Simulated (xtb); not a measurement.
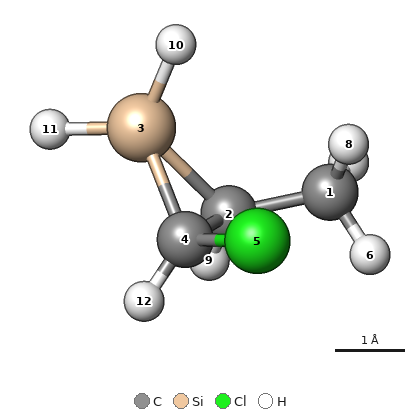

*The structure as given in the input (ball-and-stick view, seen at an oblique angle; atoms are numbered from 1 in the order of the input).*

Bond lengths as drawn: C–C 1.51 to 1.53 Å, C–Cl 1.77 Å, C–H 1.08 to 1.09 Å, C–Si 1.89 to 1.90 Å and H–Si 1.45 Å.

**Run report: C3H7ClSi, single-point calculation**

System: C3H7ClSi, SMILES C[C@@H]1[SiH2][C@@H]1Cl.
Method: GFN2-xTB (xtb 6.7.1).

The run did not end well. The geometry comes from this level: GFN2-xTB.

Input (mol.coord)
```
$coord
      0.406612370236      2.624451641880      1.161728032375  c
      0.224726230740     -0.222836504616      1.118755660301  c
      1.516826468453     -2.167213508766     -1.593643835419  si
     -1.827421854297     -1.460059095670     -0.511208711234  c
     -3.820213641760      0.566804453820     -2.259999061485  cl
     -1.183629958159      3.426508100955      2.197260154147  h
      2.146539904962      3.218713816291      2.082421497554  h
      0.376546827593      3.391945010136     -0.743210387554  h
      0.299427104447     -1.016351401607      3.011580935771  h
      2.385250109025     -0.809653158096     -3.804944654673  h
      2.463163517143     -4.686879837036     -1.080602089845  h
     -2.987864872907     -2.865410620031      0.421843562800  h
$end
```

File detailed.inp
```
$scc
   maxiterations=3
$end
```

Run on 1 thread of INTEL XEON PLATINUM @ 2.10GHz (Emerald Rapids), 24 GiB of memory available, shared host.

Command:
```bash
xtb mol.coord --input detailed.inp --gfn 2 --parallel 1 > out.txt 2> xtb.err
```

Log
```
* xtb version 6.7.1
   ID    Z sym.   atoms
    1    6 c      1, 2, 4
    2   14 si     3
    3   17 cl     5
    4    1 h      6-12

           -------------------------------------------------
          |                Calculation Setup                |
           -------------------------------------------------

          program call               : xtb mol.coord --input detailed.inp --gfn 2 --parallel 1
          coordinate file            : mol.coord
          omp threads                :                     1

           -------------------------------------------------
          |                 G F N 2 - x T B                 |
           -------------------------------------------------

      * Hamiltonian:
        H0-scaling (s, p, d)           1.850000    2.230000    2.230000
        zeta-weighting                 0.500000
      * Dispersion:
        s8                             2.700000
        a1                             0.520000
        a2                             5.000000
        s9                             5.000000
      * Repulsion:
        kExp                           1.500000    1.000000
        rExp                           1.000000
      * Coulomb:
        alpha                          2.000000
        third order                    shell-resolved
        anisotropic                    true
        a3                             3.000000
        a5                             4.000000
        cn-shift                       1.200000
        cn-exp                         4.000000
        max-rad                        5.000000

          ...................................................
          :                      SETUP                      :
          :.................................................:
          :  # basis functions                  39          :
          :  # atomic orbitals                  37          :
          :  # shells                           19          :
          :  # electrons                        30          :
          :  max. iterations                     3          :
          :  Hamiltonian                  GFN2-xTB          :
          :  restarted?                      false          :
          :  GBSA solvation                  false          :
          :  PC potential                    false          :
          :  electronic temp.          300.0000000     K    :
          :  accuracy                    1.0000000          :
          :  -> integral cutoff          0.2500000E+02      :
          :  -> integral neglect         0.1000000E-07      :
          :  -> SCF convergence          0.1000000E-05 Eh   :
          :  -> wf. convergence          0.1000000E-03 e    :
          :  Broyden damping             0.4000000          :
          :  net charge                          0          :
          :  unpaired electrons                  0          :
          ...................................................

 iter      E             dE          RMSdq      gap      omega  full diag
   1    -16.3042061 -0.163042E+02  0.480E+00    4.18       0.0  T
   2    -16.3695842 -0.653780E-01  0.196E+00    3.40       1.0  T
   3    -16.3669845  0.259962E-02  0.225E+00    3.79       1.0  T

   *** convergence criteria cannot be satisfied within 3 iterations ***

         #    Occupation            Energy/Eh            Energy/eV
      -------------------------------------------------------------
         1        2.0000           -1.0437022             -28.4006
       ...           ...                  ...                  ...
         9        2.0000           -0.4745559             -12.9133
        10        2.0000           -0.4564870             -12.4216
        11        2.0000           -0.4462410             -12.1428
        12        2.0000           -0.4449701             -12.1083
        13        2.0000           -0.4120290             -11.2119
        14        2.0000           -0.3958623             -10.7720
        15        2.0000           -0.3593949              -9.7796 (HOMO)
        16                         -0.2200302              -5.9873 (LUMO)
        17                         -0.1849992              -5.0341
        18                         -0.1620452              -4.4095
        19                         -0.1329781              -3.6185
        20                         -0.1165907              -3.1726
       ...                                ...                  ...
        37                          0.7082786              19.2732
      -------------------------------------------------------------
                  HL-Gap            0.1393647 Eh            3.7923 eV
             Fermi-level           -0.2897126 Eh           -7.8835 eV

 SCC (total)                   0 d,  0 h,  0 min,  0.004 sec
 SCC setup                      ...        0 min,  0.000 sec (  1.636%)
 Dispersion                     ...        0 min,  0.000 sec (  0.952%)
 classical contributions        ...        0 min,  0.000 sec (  0.369%)
 integral evaluation            ...        0 min,  0.001 sec ( 28.504%)
 iterations                     ...        0 min,  0.001 sec ( 22.310%)
 molecular gradient             ...        0 min,  0.002 sec ( 44.023%)
 printout                       ...        0 min,  0.000 sec (  2.022%)

########################################################################
[ERROR] Program stopped due to fatal error
-3- Single point calculation terminated
-2- xtb_calculator_singlepoint: Electronic structure method terminated
-1- scf: Self consistent charge iterator did not converge
########################################################################
```

Standard error
```
ERROR STOP
Error termination. Backtrace:
abnormal termination of xtb
```

Outcome

- outcome: not converged
- electrons treated: 30
- basis functions: 39
- HOMO: −9.78 eV
- LUMO: −5.99 eV
- peak memory: 0.073 GiB

What went wrong

Settings chosen away from the usual ones: method = gfn2-xtb; task = energy; x = {"max_iter": 3}. The run did not converge. Its last values are not results.

Timing: the xtb run behind this (12 atoms in its input) lasted 0.06 s of wall time on one thread of Intel Xeon Platinum 8581C (Emerald Rapids). The machine was shared, so the time is rough.
